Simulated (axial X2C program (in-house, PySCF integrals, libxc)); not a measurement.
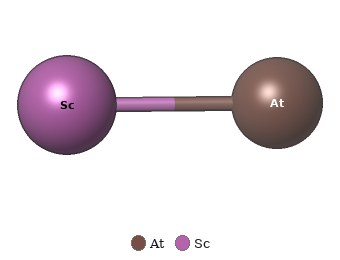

The molecule at the reference distance of 2.804 Å.

**Run report: AtSc, relativistic diatomic calculation**

- system: AtSc, single determinant with Ω = 3.
- method: PBE0, two-component X2C with atomic mean-field Coulomb and Gaunt terms, At dyall-cv3z, Sc dyall-cv3z (cores contracted) (axial X2C program (in-house, PySCF integrals, libxc))

### Input
```
{"zs": [85, 21], "q": 0, "bas": ["dyall-cv3z", "dyall-cv3z"], "levels": ["PBE0", "HF", "PBE"], "cc": true, "r0": 2.95, "thr": -1.0, "nmax": 90, "npts": 10, "nst": 2, "ntry": 6}
```

The line is the task of a batch: nuclear charges, charge, bases, the levels to run, a first guess of the distance and further settings. This report covers PBE0 with spin-orbit coupling. The log is that of the reference distance 2.804 Å.

The run was one of a batch that the task file lists, launched with:
```bash
python <driver script> task.json out
```

### Output
```
two-component X2C + atomic mean field  PBE0
basis functions 279  fitting functions 1505  grid points 5804
iter        total energy     max residual
   1     -23648.653915747     5.39e-01
   2     -23648.654587738     1.03e-04
   3     -23648.654587739     2.31e-04
   4     -23648.654587944     3.13e-05
   5     -23648.654587950     1.25e-05
converged
one-electron -32928.87155093  Coulomb 9426.77756549  exact exchange -113.30219164  xc functional -346.99400466  nuclear repulsion 336.86923020  atomic mean-field constant -23.13363642
```

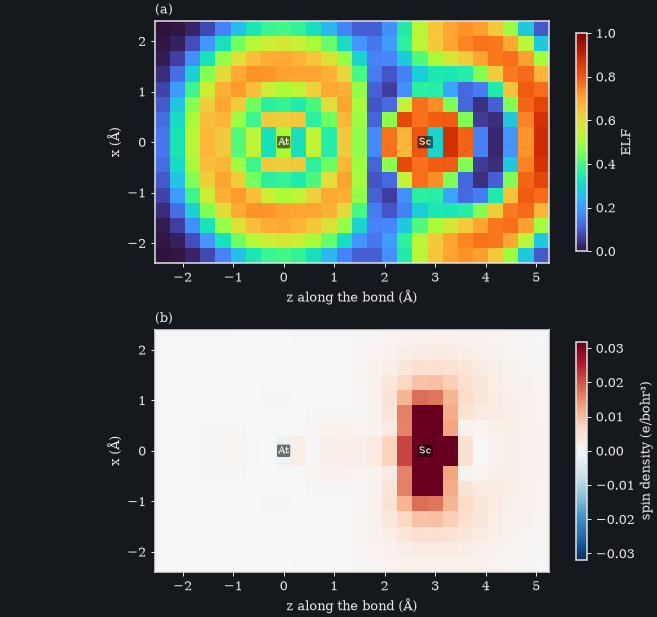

(a) electron localisation function; (b) spin density, in a plane that holds the axis, at 2.80 Å, on points 0.3 Å apart (one half computed, the other mirrored); the structure near the nuclei is finer than these points.

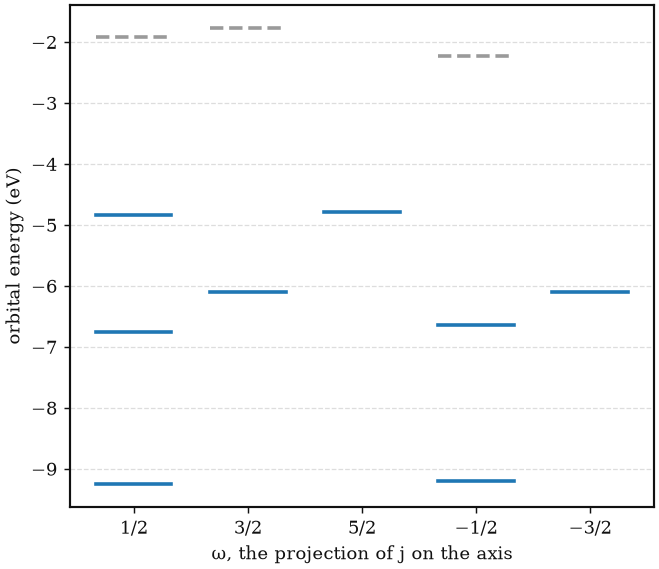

Orbital energies near the frontier at 2.80 Å, filled (solid) and empty (dashed). The highest filled spinor (5/2; 100 % Sc d) lies at −4.79 eV, the lowest empty one (−1/2; 75 % Sc s, 16 % Sc p) at −2.23 eV.

### What the run reported

- outcome: not converged in a step after the SCF shown
- hardware: 1 thread of AMD EPYC (Zen 3), 24 GiB of memory available, shared host
- wall time: 16 s
- peak memory: 0.81 GiB

### What went wrong

The SCF whose log is shown converged, but a later step did not. The run therefore gave no full result.
